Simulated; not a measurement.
# Single-point calculation, with input and output: BeNb6Cl2

System: BeNb6Cl2 (P6/mmm, 9 atoms in the cell).
Method: DFT, PBE, plane waves, PAW, no spin polarisation.

The structure was made by a generator, so it may or may not be a known phase. Figures and captions count atoms from 1; the log counts them from 0 in places.

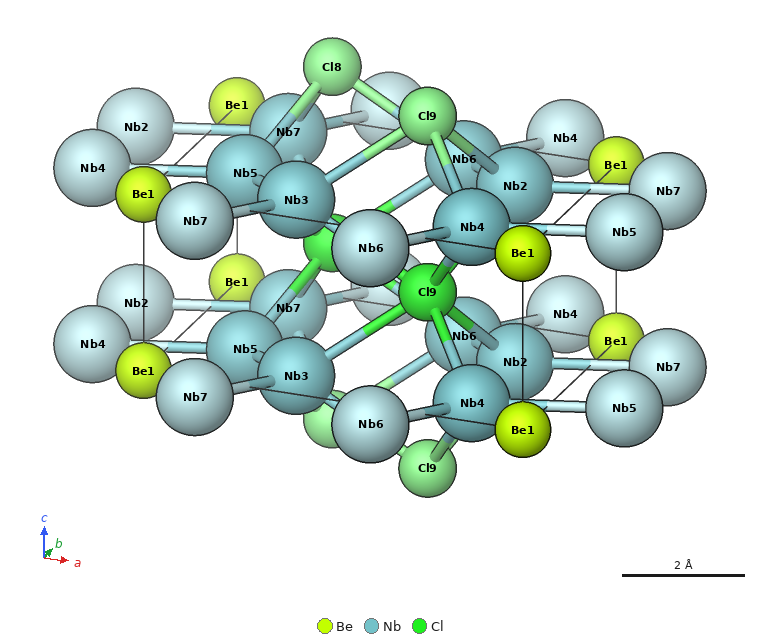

Figure 1. The structure (ball-and-stick view of the cell of the calculation, seen slightly off an axis; neighbours outside the cell are drawn fainter; atoms are numbered from 1 in the order of the input). An atom can appear more than once, as a periodic image.

## Input
```yaml
crystal:
  lattice:
    - [8.246758465, 0.0, 0.0]
    - [-4.1233792325, 7.1419023296, 0.0]
    - [0.0, 0.0, 2.9503203969]
  atoms:
    - { symbol: Be, position: [0.0, 0.0, 0.0] }
    - { symbol: Nb, position: [0.821032093, 0.6420641859, 0.0] }
    - { symbol: Nb, position: [0.3579358141, 0.178967907, 0.0] }
    - { symbol: Nb, position: [0.821032093, 0.178967907, 0.0] }
    - { symbol: Nb, position: [0.178967907, 0.3579358141, 0.0] }
    - { symbol: Nb, position: [0.6420641859, 0.821032093, 0.0] }
    - { symbol: Nb, position: [0.178967907, 0.821032093, 0.0] }
    - { symbol: Cl, position: [0.3333333333, 0.6666666667, 0.5] }
    - { symbol: Cl, position: [0.6666666667, 0.3333333333, 0.5] }
basis:
  ecutwfc: 420
  xc_grid: 1
kpoints:
  mp_grid: { grid: [6, 6, 12] }
hamiltonian:
  xc: pbe
scf:
  occupations: { method: gaussian, width: 0.1 }
  eigensolver: { kind: davidson }
  initial_density: { chi_scale: 0.3 }
output:
  forces: true
  eigenvalues: true
  stress: true
```

Launched with:
```bash
dft run input.yaml --threads 1 --pin off --max-ram 2560MiB --backend cpu --events-out ev --progress --plain --runs-dir out
```

## The program's output
```
Engine: dft, x86_64-unknown-linux-gnu
Pseudopotentials: kind: paw
Pseudopotential: Be, paw, valence charge 2, recommended cutoff 420 eV (normal), Be.paw
Pseudopotential: Nb, paw, valence charge 13, recommended cutoff 420 eV (normal), Nb.paw
Pseudopotential: Cl, paw, valence charge 7, recommended cutoff 420 eV (normal), Cl.paw
Functional definition: PBE
  parameter kappa = 0.804
  parameter beta = 0.06672455060314922
  exchange = pbe_x(kappa = kappa, mu = beta*pi^2/3)
  correlation = pbe_c(beta = beta)
Crystal: 9 atoms, lattice volume = 173.767 Å³
Basis set: ecut = 420 eV, 3339 PW (Γ)
Bands: 57, of which v1, the nominal top of the filled ones, is band 47 counted from 1 (46 counted from 0)
Symmetry: 24 space group operations
Space group: P6/mmm (ITA 191), of the structure as read, at distance tolerance 5.6e-5 Å
k-points: 49 of 432
Non-local potential: Be, projectors of the file, l = 0: 2, l = 1: 2, l = 2: 1
Non-local potential: Nb, projectors of the file, l = 0: 3, l = 1: 2, l = 2: 2, l = 3: 1
Non-local potential: Cl, projectors of the file, l = 0: 2, l = 1: 2, l = 2: 2
PAW form: soft (Blöchl's): semilocal exchange-correlation on the pseudo side does not see the compensation charge
PAW one-centre angular grid: Be, 110 points (default); XC on 64 Gauss nodes
PAW one-centre angular grid: Nb, 590 points (default); XC on 64 Gauss nodes
PAW one-centre angular grid: Cl, 110 points (default); XC on 64 Gauss nodes
Initial density: superposition of atomic densities (chi_scale 0.3, normalization cell, long waves kept whole (reshape's long-wave potential 1.48 eV rms))
Initial wavefunctions: pseudopotential atomic-orbital guess
Functional: x = pbe(κ = 0.804, μ = 0.2195149727645171), c = pbe(β = 0.06672455060314922)
SCF iter   1: F=—  HF=-29753.479199 eV  |F-HF|=—  |Δ(HF+E_count)|=         —  Δρ=3.30e-1  dr2=1.21e3  ethr=1.00e-1  ⟨swp⟩=5.3  Hψ=9196  notcnv=0
preconditioner: auto → Kerker (q_TF=auto, 2.463 Å⁻¹)  [metal: Δε(μ)=0.004 eV  Ē_g=5.267 eV  σ=0.100 eV  W_gap=0.02  n_scr=44 (ndim 8)  ℏωp=19.1 eV  f_vac=0.000  D(μ)=12.69/eV (n_scr^D=134)]
SCF iter   2: F=—  HF=-29620.506148 eV  |F-HF|=—  |Δ(HF+E_count)|=    1.33e2  Δρ=1.91e-1  dr2=4.43e2  ethr=1.00e-1  ⟨swp⟩=4.7  Hψ=7425  notcnv=0  defer=1
SCF iter   3: F=—  HF=-29566.272064 eV  |F-HF|=—  |Δ(HF+E_count)|=    5.42e1  Δρ=8.74e-2  dr2=1.71e1  ethr=1.00e-1  ⟨swp⟩=4.4  Hψ=8025  notcnv=0
SCF iter   4: F=—  HF=-29562.001357 eV  |F-HF|=—  |Δ(HF+E_count)|=    4.27e0  Δρ=2.38e-2  dr2=3.21e0  ethr=1.82e-2  ⟨swp⟩=3.0  Hψ=6056  notcnv=0
SCF iter   5: F=—  HF=-29561.667103 eV  |F-HF|=—  |Δ(HF+E_count)|=   3.34e-1  Δρ=1.06e-2  dr2=6.51e-1  ethr=3.41e-3  ⟨swp⟩=4.1  Hψ=6315  notcnv=0  defer=9
SCF iter   6: F=—  HF=-29561.567604 eV  |F-HF|=—  |Δ(HF+E_count)|=   9.95e-2  Δρ=3.99e-3  dr2=1.08e-1  ethr=6.93e-4  ⟨swp⟩=5.3  Hψ=6515  notcnv=0  defer=24
iter 7 solved again at ethr=3.94e-6 eV; its pass at ethr=1.15e-4 eV (dr2=3.70e-3 eV) is discarded
SCF iter   7: F=—  HF=-29561.552011 eV  |F-HF|=—  |Δ(HF+E_count)|=   1.56e-2  Δρ=1.21e-3  dr2=3.71e-3  ethr=3.94e-6  ⟨swp⟩=3.8  Hψ=11944  notcnv=0  defer=3
SCF iter   8: F=—  HF=-29561.551326 eV  |F-HF|=—  |Δ(HF+E_count)|=   6.85e-4  Δρ=2.30e-4  dr2=1.04e-4  ethr=3.94e-6  ⟨swp⟩=3.3  Hψ=5879  notcnv=0  defer=2
SCF iter   9: F=—  HF=-29561.551493 eV  |F-HF|=—  |Δ(HF+E_count)|=   1.67e-4  Δρ=1.05e-4  dr2=2.45e-5  ethr=1.10e-7  ⟨swp⟩=4.7  Hψ=6477  notcnv=0  defer=2
SCF iter  10: F=—  HF=-29561.551490 eV  |F-HF|=—  |Δ(HF+E_count)|=   3.22e-6  Δρ=1.51e-5  dr2=6.27e-7  ethr=2.60e-8  ⟨swp⟩=3.2  Hψ=5914  notcnv=0  defer=2
SCF iter  11: F=-29561.551490 eV  HF=-29561.551490 eV  |F-HF|=3.06e-8  |Δ(HF+E_count)|=   9.48e-8  Δρ=4.05e-6  dr2=5.77e-8  ethr=6.67e-10  ⟨swp⟩=4.4  Hψ=6923  notcnv=0  defer=1
the search or the solves at the SCF's close seem to have found levels that the self-consistency loop had missed (the run counts 7). By its estimate they hold under 1e-12 electrons; where the run keeps them, the occupations were computed again with them
SCF 1 converged in 11 iterations: F = -29561.551490 eV  dr2 = 5.77e-8
  Residual-converged pass: ⟨swp⟩=3.6  Hψ=7174  notcnv=0  max |occ|·‖R‖ = 6.7e-6 eV (tolerance 6.7e-6 eV)  dr2=5.88e-8  dr2_onsite=1.00e-9  max |Δocc| = 2.2e-8
  greatest PAW one-centre occupation: 0.998 electrons in one spin orbital (limit 2), on the Nb atom at site 6 (counted from 0), in its partial waves of l = 0
```

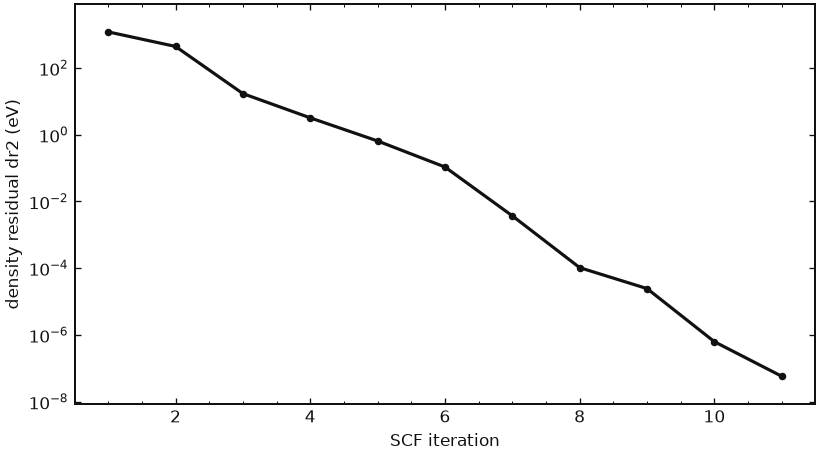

Figure 2. Convergence of the self-consistent field: density residual dr2 against the SCF iteration. The residual falls at every step.

```
SCF converged after 11 iterations
Free energy (F): -29561.551490 eV
Harris-Foulkes:  -29561.551490 eV  (|F-HF|=3.06e-8)
Internal energy: -29561.534697 eV  (E = F + TS)
E sigma→0 (E₀):  -29561.543094 eV
Entropy (-TS):   -0.016793 eV (-1.866 meV/atom)
Fermi energy:    13.067050 eV
--- Per-component energies (eV) ---
  E_band       = -732.075698
  E_kinetic    = 2712.718236
  E_local      = -6098.722245  (includes V_loc(G=0)·N_el)
  E_nonlocal   = 794.194813
  E_hartree    = 2021.123743
  E_xc         = -1282.569317
  E_vxc        = -1536.775322  (∫ρ·V_xc dr)
  E_paw        = -19822.571426  (= ΣΔE_a)
  E_vpaw       = -645.734555  (= ΣTr[D̂ρ^β])
  E_aug_tail   = 0.000214  (compensation charges beyond the density's cutoff)
  E_ewald      = -7885.708716
  E_smearing   = -0.016793  (= −TS)
  E_closure    = -0.000000  (closes the sum)
  Σ components = -29561.551490   (vs F -29561.551490, Δ=0.00e0)
--- Forces (eV/Å), atoms counted from 1 ---
  atom   1  Be     0.00000000    -0.00000000     0.00000000
  atom   2  Nb     0.00000000    -0.00248192     0.00000000
  atom   3  Nb     0.00214941     0.00124096     0.00000000
  atom   4  Nb    -0.00214941     0.00124096     0.00000000
  atom   5  Nb     0.00000000     0.00248192     0.00000000
  atom   6  Nb    -0.00214941    -0.00124096     0.00000000
  atom   7  Nb     0.00214941    -0.00124096     0.00000000
  atom   8  Cl    -0.00000000     0.00000000     0.00000000
  atom   9  Cl     0.00000000    -0.00000000     0.00000000
  max |Σ_I F_I| component: 1.45e-17 eV/Å
--- Stress (GPa, compression-positive) ---
        0.005173       0.000000       0.000000
        0.000000       0.005173       0.000000
        0.000000       0.000000       0.004408
  P = ⅓ Tr σ = 0.0049 GPa (0.049 kbar)
--- Band table (eV; the first three rows and the last of 49) ---
  k-point 0: bands = ["-41.5700", "-41.4854", "-41.4854", "-41.3183", "-41.3183", "-41.2355", "-18.2643", "-18.0526", "-18.0503", "-18.0503", "-17.9373", "-17.9373", "-17.3588", "-17.2943", "-17.2943", "-17.2883", "-17.2182", "-17.2182", "-17.1730", "-17.1730", "-17.1156", "-16.8497", "-16.8497", "-16.5419", "-5.9176", "-5.8671", "5.2867", "5.2867", "5.3978", "5.3978", "8.1464", "8.2078", "8.4693", "9.4998", "10.6663", "10.7280", "10.7280", "11.4357", "11.4357", "11.6289", "11.6289", "11.8122", "12.1396", "12.1396", "12.1696", "12.2763", "12.2763", "13.5165", "13.5165", "14.2490", "14.6161", "14.6161", "14.6332", "14.6332", "15.2620", "15.6528", "15.6528"]
  k-point 1: bands = ["-41.5648", "-41.4803", "-41.4803", "-41.3134", "-41.3134", "-41.2307", "-18.2580", "-18.0443", "-18.0442", "-18.0442", "-17.9309", "-17.9309", "-17.4116", "-17.3449", "-17.3449", "-17.2827", "-17.2268", "-17.2268", "-17.2068", "-17.2068", "-17.1615", "-16.8452", "-16.8452", "-16.5380", "-5.8686", "-5.8202", "5.3328", "5.3328", "5.4545", "5.4545", "7.6174", "7.8004", "8.7031", "9.6540", "10.8507", "10.9149", "10.9149", "11.5681", "11.5681", "11.5688", "11.5688", "12.1353", "12.1959", "12.2481", "12.2481", "12.3189", "12.3189", "13.2645", "13.2645", "13.7408", "14.6349", "14.6349", "14.6840", "14.6840", "14.7147", "15.5958", "15.5958"]
  k-point 2: bands = ["-41.5507", "-41.4665", "-41.4665", "-41.3000", "-41.3000", "-41.2174", "-18.2406", "-18.0275", "-18.0275", "-18.0217", "-17.9134", "-17.9134", "-17.5537", "-17.4810", "-17.4810", "-17.3518", "-17.3518", "-17.3057", "-17.2469", "-17.1961", "-17.1961", "-16.8329", "-16.8329", "-16.5275", "-5.7312", "-5.6882", "5.4558", "5.4558", "5.5989", "5.5989", "6.6568", "6.8702", "9.0709", "9.9796", "11.2751", "11.2751", "11.3493", "11.5813", "11.5813", "11.7959", "11.7959", "12.2446", "12.3196", "12.3196", "12.4440", "12.4440", "12.8085", "12.9980", "13.1127", "13.1127", "13.9335", "14.6590", "14.6590", "14.7485", "14.7485", "15.3216", "15.3216"]
  k-point 48: bands = ["-41.4901", "-41.4105", "-41.4105", "-41.2456", "-41.2456", "-41.1605", "-18.1817", "-18.0911", "-18.0233", "-18.0233", "-17.9691", "-17.9691", "-17.8837", "-17.8661", "-17.8661", "-17.8508", "-17.8508", "-17.7789", "-17.1376", "-17.1376", "-17.1307", "-16.7933", "-16.7933", "-16.4949", "-5.0764", "-5.0764", "4.0412", "4.0412", "5.8027", "5.9664", "5.9664", "6.1072", "10.0475", "10.6692", "10.8449", "10.9594", "10.9594", "11.3706", "11.6457", "11.6457", "12.1894", "12.1894", "12.2883", "12.5400", "12.5400", "12.8672", "12.8672", "13.6727", "13.6727", "14.5076", "14.8147", "14.8567", "14.8567", "15.1505", "15.1505", "16.2948", "16.4664"]
```

## Results in brief

- outcome: converged
- space group (tolerance 0.01 Å): P6/mmm (191)
- electrons treated: 94
- free energy: −29561.5515 eV
- Fermi energy: 13.067 eV
- gap on the k-point mesh: none (metallic)
- pressure: 0.00 GPa
- largest force (length of the vector): 0.002 eV/Å
- hardware: 1 thread of Intel Xeon (Granite Rapids), 16 GiB of memory available, shared host
- wall time: 23 s
- peak memory: 0.61 GiB

Settings chosen away from the usual ones: scf.eigensolver.kind set to davidson; scf.initial_density.chi_scale set to 0.3; basis.xc_grid set to 1.
